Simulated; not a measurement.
Single-point calculation, with input and output: RbLuS2

The run: single-point calculation of RbLuS2 (R-3m, 4 atoms in the cell). Method and program: DFT, PBE, plane waves, PAW, no spin polarisation.

The structure was built on a prototype by a generator; it need not be a known phase.

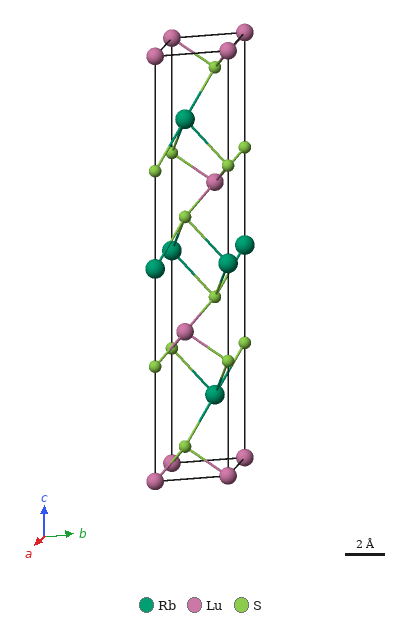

**Figure 1.** The input geometry (ball-and-stick view of the cell 3 times as large as that of the calculation, set on its symmetry axes, seen slightly off an axis).

**Input file**
```yaml
crystal:
  lattice:
    - [1.993398976451, 1.150889435691, 7.62871821703]
    - [-1.993398976451, 1.150889435691, 7.62871821703]
    - [-2.950222119034e-34, -2.301778871278, 7.628718217045]
  atoms:
    - { symbol: Rb, position: [0.5, 0.5, 0.5] }
    - { symbol: Lu, position: [-3.592088324047e-30, -3.591908843782e-30, 7.183857705237e-30] }
    - { symbol: S, position: [0.2700688824529, 0.2700688824529, 0.2700688824529] }
    - { symbol: S, position: [0.7299311175471, 0.7299311175471, 0.7299311175471] }
basis:
  ecutwfc: "800 eV"
  ecutrho_ratio: 4
kpoints:
  mp_grid: { grid: [8, 8, 8] }
hamiltonian:
  xc: pbe
scf:
  occupations: { method: tetrahedron }
output:
  forces: true
  stress: true
  write_density: true
  write_potential: true
  elf: true
  volumetric_format: npy
```

Launch command:
```bash
dft run input.yaml --threads 4 --pin off --max-ram 6144MiB --backend cpu --events-out ev --progress --plain --runs-dir out
```

**The program's output**
```
Warning: output.forces, output.stress, relax.cell or npt_langevin: where a Kohn–Sham band that disperses or a degenerate level is filled in part under the method tetrahedron, the forces or the stress that this run publishes need not agree with its energy (scf.occupations.method in the input reference, under Limitations); prefer a smearing scheme for the forces or the stress
basis.fft_grid_basis auto: the FFT boxes are laid along the combinations [[1, -1, 0], [0, 1, 0], [0, -1, 1]] of the cell's own vectors, 3.987, 7.968 and 3.987 Å long. The dense box has 40×75×40 points. Along the cell's own vectors, as sized, it would have 75×75×75, 3.52 times as many. Of the 12 symmetry operations that the crystal satisfies within crystal.symmetry.tolerance (time reversal apart; of a slab, those that keep its plane) the dense box along the cell's own vectors carries 12, and the one as laid loses 8 of those. basis.fft_grid_basis: typed keeps the cell's own vectors: state it where this run's energies or levels are differenced outside the engine with another run's, or held beside a run that keeps those vectors. Those combinations have planes normal to reciprocal vector 3, as the cell's own vectors have. Each planar average written beside output.write_density, output.write_potential has a row for each plane of the box: 40. The volumetric files lie along those combinations, not along the cell's own vectors: a cube or XSF file states them, and fields.json those of NumPy files.
Engine: dft, aarch64-unknown-linux-gnu
Pseudopotentials: kind: paw
Pseudopotential: Rb, paw, valence charge 9, recommended cutoff 420 eV (normal), Rb.paw
Pseudopotential: Lu, paw, valence charge 25, recommended cutoff 420 eV (normal), Lu.paw
Pseudopotential: S, paw, valence charge 6, recommended cutoff 420 eV (normal), S.paw
Functional definition: PBE
  parameter kappa = 0.804
  parameter beta = 0.06672455060314922
  exchange = pbe_x(kappa = kappa, mu = beta*pi^2/3)
  correlation = pbe_c(beta = beta)
Crystal: 4 atoms, lattice volume = 105.010 Å³
Basis set: ecut = 800 eV, 5399 PW (Γ), FFT grids on a1−a2, a2, −a2+a3, exchange–correlation on 80×150×80 points (8 copies of the dense FFT grid, shifted against one another)
Bands: 28, of which v1, the nominal top of the filled ones, is band 23 counted from 1 (22 counted from 0)
Symmetry: 12 space group operations
Space group: R-3m (ITA 166), of the structure as read, at distance tolerance 4.7e-5 Å
k-points: 65 of 512
Non-local potential: Rb, projectors of the file, l = 0: 3, l = 1: 2, l = 2: 2
Non-local potential: Lu, projectors of the file, l = 0: 3, l = 1: 2, l = 2: 2, l = 3: 3
Non-local potential: S, projectors of the file, l = 0: 2, l = 1: 2, l = 2: 2
PAW form: soft (Blöchl's): semilocal exchange-correlation on the pseudo side does not see the compensation charge
PAW one-centre angular grid: Rb, 110 points (default); XC on 64 Gauss nodes
PAW one-centre angular grid: Lu, 590 points (default); XC on 64 Gauss nodes
PAW one-centre angular grid: S, 110 points (default); XC on 64 Gauss nodes
Initial density: superposition of atomic densities (neutral atoms: chi_scale 0, normalization atom), corrected by the library's trained network
Initial wavefunctions: pseudopotential atomic-orbital guess
Functional: x = pbe(κ = 0.804, μ = 0.2195149727645171), c = pbe(β = 0.06672455060314922)
SCF iter   1: F=—  HF=-19811.182097 eV  |F-HF|=—  |Δ(HF+E_count)|=         —  Δρ=6.83e-4  dr2=6.81e-4  ethr=1.77e-3  ⟨swp⟩=7.1  Hψ=8352  notcnv=0
preconditioner: auto → Resta (q_TF=auto, 2.378 Å⁻¹)  ε∞=6.1  [insulator: Δε(μ)=2.290 eV  Ē_g=9.643 eV  n_scr=28 (ndim 8)  ℏωp=21.7 eV  f_vac=0.052  ε∞_Penn≈6.1]
SCF iter   2: F=—  HF=-19811.183388 eV  |F-HF|=—  |Δ(HF+E_count)|=   1.29e-3  Δρ=3.41e-4  dr2=1.58e-4  ethr=1.48e-6  ⟨swp⟩=3.0  Hψ=4798  notcnv=0  defer=65
SCF iter   3: F=—  HF=-19811.183421 eV  |F-HF|=—  |Δ(HF+E_count)|=   3.37e-5  Δρ=1.08e-4  dr2=1.25e-5  ethr=3.43e-7  ⟨swp⟩=3.0  Hψ=3585  notcnv=0  defer=65
SCF iter   4: F=—  HF=-19811.183548 eV  |F-HF|=—  |Δ(HF+E_count)|=   1.27e-4  Δρ=9.31e-5  dr2=7.32e-6  ethr=2.71e-8  ⟨swp⟩=3.6  Hψ=3824  notcnv=0  defer=65
SCF iter   5: F=—  HF=-19811.183545 eV  |F-HF|=—  |Δ(HF+E_count)|=   3.47e-6  Δρ=3.96e-5  dr2=1.70e-6  ethr=1.59e-8  ⟨swp⟩=2.9  Hψ=3533  notcnv=0  defer=65
SCF iter   6: F=—  HF=-19811.183545 eV  |F-HF|=—  |Δ(HF+E_count)|=   1.17e-7  Δρ=1.05e-5  dr2=1.58e-7  ethr=3.70e-9  ⟨swp⟩=2.3  Hψ=3040  notcnv=0  defer=65
SCF iter   7: F=-19811.183545 eV  HF=-19811.183545 eV  |F-HF|=6.44e-9  |Δ(HF+E_count)|=   4.47e-8  Δρ=2.20e-6  dr2=8.61e-9  ethr=2.17e-10  ⟨swp⟩=10.9  Hψ=14346  notcnv=0
SCF 1 converged in 7 iterations: F = -19811.183545 eV  dr2 = 8.61e-9
  greatest PAW one-centre occupation: 0.998 electrons in one spin orbital (limit 2), on the Lu atom at site 1 (counted from 0), in its partial waves of l = 0
```

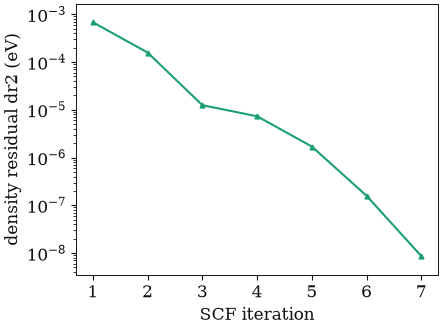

**Figure 2.** Convergence of the self-consistent field: density residual dr2 against the SCF iteration. The residual falls at every step.

```
SCF converged after 7 iterations
Stability not checked: this state was not tested for a lower state beside it, because cold or Methfessel-Paxton smearing, or corrected tetrahedra, fill the levels in a way that the test cannot read (fill_not_monotonic; see scf.lower_state_search)
Free energy (F): -19811.183545 eV
Harris-Foulkes:  -19811.183545 eV  (|F-HF|=6.44e-9)
Internal energy: -19811.183545 eV  (E = F + TS)
E sigma→0 (E₀):  -19811.183545 eV
Fermi energy:    7.096702 eV
--- Per-component energies (eV) ---
  E_band       = -166.586405
  E_kinetic    = 826.659107
  E_local      = -9836.473985  (includes V_loc(G=0)·N_el)
  E_nonlocal   = 805.781058
  E_hartree    = 4151.909843
  E_xc         = -545.799209
  E_vxc        = -573.737528  (∫ρ·V_xc dr)
  E_paw        = -11192.169586  (= ΣΔE_a)
  E_vpaw       = 307.362395  (= ΣTr[D̂ρ^β])
  E_aug_tail   = 0.000006  (compensation charges beyond the density's cutoff)
  E_ewald      = -4021.090780
  E_smearing   = -0.000000  (= −TS)
  E_closure    = 0.000000  (closes the sum)
  Σ components = -19811.183545   (vs F -19811.183545, Δ=0.00e0)
--- Forces (eV/Å), atoms counted from 1 ---
  atom   1  Rb     0.00000000     0.00000000    -0.00000000
  atom   2  Lu     0.00000000     0.00000000     0.00000000
  atom   3  S      0.00000000    -0.00000000    -0.00726287
  atom   4  S      0.00000000     0.00000000     0.00726287
  max |Σ_I F_I| component: 0.00e0 eV/Å
--- Stress (GPa, compression-positive) ---
        0.534402       0.000000       0.000000
        0.000000       0.534402       0.000000
        0.000000       0.000000       0.581049
  P = ⅓ Tr σ = 0.5500 GPa (5.500 kbar)
--- Band table (eV; the first three rows and the last of 65) ---
  k-point 0: bands = ["-47.8991", "-18.9539", "-18.6377", "-18.5280", "-18.5280", "-4.5910", "-4.1954", "-2.8489", "-2.8489", "-2.4396", "3.3308", "3.3308", "3.3511", "3.3672", "3.3845", "3.3845", "3.4170", "3.8948", "5.4054", "5.4054", "6.8311", "7.0967", "7.0967", "10.2929", "10.7979", "10.8469", "10.8469", "12.6679"]
  k-point 1: bands = ["-47.8987", "-18.9453", "-18.6341", "-18.5453", "-18.5318", "-4.5064", "-4.1459", "-2.9285", "-2.8713", "-2.4965", "3.3284", "3.3355", "3.3546", "3.3690", "3.3735", "3.3839", "3.4094", "4.0826", "5.2305", "5.4593", "6.4075", "6.8387", "6.8999", "10.5971", "10.6919", "11.1813", "11.4082", "12.3249"]
  k-point 2: bands = ["-47.8978", "-18.9243", "-18.6257", "-18.5866", "-18.5409", "-4.2968", "-4.0489", "-3.0764", "-2.9246", "-2.6266", "3.3278", "3.3460", "3.3518", "3.3684", "3.3773", "3.3832", "3.3943", "4.3791", "4.9160", "5.4546", "5.5745", "6.5253", "6.6841", "10.2325", "11.3898", "11.8613", "12.0212", "12.7068"]
  k-point 64: bands = ["-47.8991", "-18.9550", "-18.6365", "-18.5280", "-18.5280", "-4.8374", "-3.7095", "-2.8490", "-2.8490", "-2.7288", "3.3298", "3.3301", "3.3301", "3.3671", "3.3844", "3.3844", "3.4170", "4.3537", "5.4447", "5.4447", "6.0335", "7.0052", "7.0052", "10.8594", "10.9118", "10.9118", "11.1749", "12.4561"]
```

**File rho_z.tsv**
```
# z_ang	rho[e/angstrom^3]
# format = dft-planar-average/11
# lattice	1.993398976	1.150889436	7.628718217
# lattice	-1.993398976	1.150889436	7.628718217
# lattice	-0.000000000	-2.301778871	7.628718217
# sites	4
# site	37	-0.000000000	0.000000000	11.443077326
# site	71	-0.000000000	-0.000000000	-0.000000000
# site	16	-0.000000000	0.000000000	6.180838210
# site	16	-0.000000000	0.000000000	16.705316441
0.000000	1.017076e0
0.199210	9.842527e-1
0.398420	8.944627e-1
0.597631	7.696676e-1
0.796841	6.356261e-1
0.996051	5.130041e-1
1.195261	4.133368e-1
1.394471	3.398891e-1
1.593682	2.909252e-1
1.792892	2.627520e-1
1.992102	2.514019e-1
2.191312	2.530859e-1
2.390522	2.639506e-1
2.589733	2.800188e-1
2.788943	2.974996e-1
2.988153	3.130865e-1
3.187363	3.244788e-1
3.386573	3.309768e-1
3.585784	3.334760e-1
3.784994	3.338017e-1
3.984204	3.336789e-1
4.183414	3.338017e-1
4.382624	3.334760e-1
4.581835	3.309768e-1
4.781045	3.244788e-1
4.980255	3.130865e-1
5.179465	2.974996e-1
5.378675	2.800188e-1
5.577886	2.639506e-1
5.777096	2.530859e-1
5.976306	2.514019e-1
6.175516	2.627520e-1
6.374726	2.909252e-1
6.573937	3.398891e-1
6.773147	4.133368e-1
6.972357	5.130041e-1
7.171567	6.356261e-1
7.370777	7.696676e-1
7.569988	8.944627e-1
7.769198	9.842527e-1
```

**File v_z.tsv**
```
# z_ang	v_es[eV]	v_tot[eV]
# format = dft-planar-average/11
# xc	pbe
# density_cutoff_ev	3200
# datasets	Rb=:simpson_from_first_knot:soft	Lu=:simpson_from_first_knot:soft	S=:simpson_from_first_knot:soft
# lattice	1.993398976	1.150889436	7.628718217
# lattice	-1.993398976	1.150889436	7.628718217
# lattice	-0.000000000	-2.301778871	7.628718217
# sites	4
# site	37	-0.000000000	0.000000000	11.443077326
# site	71	-0.000000000	-0.000000000	-0.000000000
# site	16	-0.000000000	0.000000000	6.180838210
# site	16	-0.000000000	0.000000000	16.705316441
0.000000	3.313505e0	-5.723807e0
0.199210	3.314295e0	-5.715579e0
0.398420	3.320338e0	-5.690033e0
0.597631	3.340942e0	-5.638061e0
0.796841	3.397259e0	-5.535380e0
0.996051	3.515912e0	-5.365041e0
1.195261	3.710091e0	-5.134373e0
1.394471	3.969368e0	-4.865719e0
1.593682	4.258970e0	-4.594067e0
1.792892	4.523425e0	-4.371037e0
1.992102	4.696401e0	-4.256013e0
2.191312	4.718170e0	-4.303591e0
2.390522	4.557593e0	-4.544487e0
2.589733	4.227266e0	-4.963698e0
2.788943	3.779322e0	-5.507002e0
2.988153	3.286547e0	-6.100577e0
3.187363	2.827415e0	-6.658247e0
3.386573	2.466598e0	-7.107605e0
3.585784	2.234550e0	-7.412651e0
3.784994	2.118284e0	-7.575737e0
3.984204	2.084573e0	-7.624642e0
4.183414	2.118284e0	-7.575737e0
4.382624	2.234550e0	-7.412651e0
4.581835	2.466598e0	-7.107605e0
4.781045	2.827415e0	-6.658247e0
4.980255	3.286547e0	-6.100577e0
5.179465	3.779322e0	-5.507002e0
5.378675	4.227266e0	-4.963698e0
5.577886	4.557593e0	-4.544487e0
5.777096	4.718170e0	-4.303591e0
5.976306	4.696401e0	-4.256013e0
6.175516	4.523425e0	-4.371037e0
6.374726	4.258970e0	-4.594067e0
6.573937	3.969368e0	-4.865719e0
6.773147	3.710091e0	-5.134373e0
6.972357	3.515912e0	-5.365041e0
7.171567	3.397259e0	-5.535380e0
7.370777	3.340942e0	-5.638061e0
7.569988	3.320338e0	-5.690033e0
7.769198	3.314295e0	-5.715579e0
```

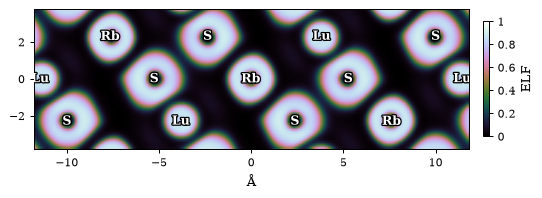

**Figure 3.** Electron localisation function on the (110) plane of the conventional cell. Atoms in the plane: Rb, Lu and S. Lu–S (2.72 Å): the ELF is about 0.30 at the midpoint. Rb–S (3.30 Å): the ELF peaks at about 0.85 in the valence shell of S, 0.9 Å from its nucleus, and drops to about 0.05 between the two atoms, which marks two separate closed shells. The strong features right at Rb and Lu lie inside the PAW spheres (semicore, d or f shells) and say nothing about bonding. Core electrons are frozen (PAW), so the fields are smoothed inside the atomic spheres.

**Summary**

| quantity | value |
| --- | --- |
| outcome | converged |
| space group (tolerance 0.01 Å) | R-3m (166) |
| electrons treated | 46 |
| free energy | −19811.1835 eV |
| Fermi energy | 7.097 eV |
| gap on the k-point mesh | 2.30 eV |
| pressure | 0.55 GPa |
| largest force (length of the vector) | 0.007 eV/Å |
| hardware | 4 threads of Arm Neoverse V2, 24 GiB of memory available, shared host |
| wall time | 6 s (CPU time 23 s) |
| peak memory | 0.8 GiB |

**Notes**

Settings chosen away from the usual ones: basis.ecutwfc = "800 eV", scf.occupations.width = null, scf.occupations.method = "tetrahedron".
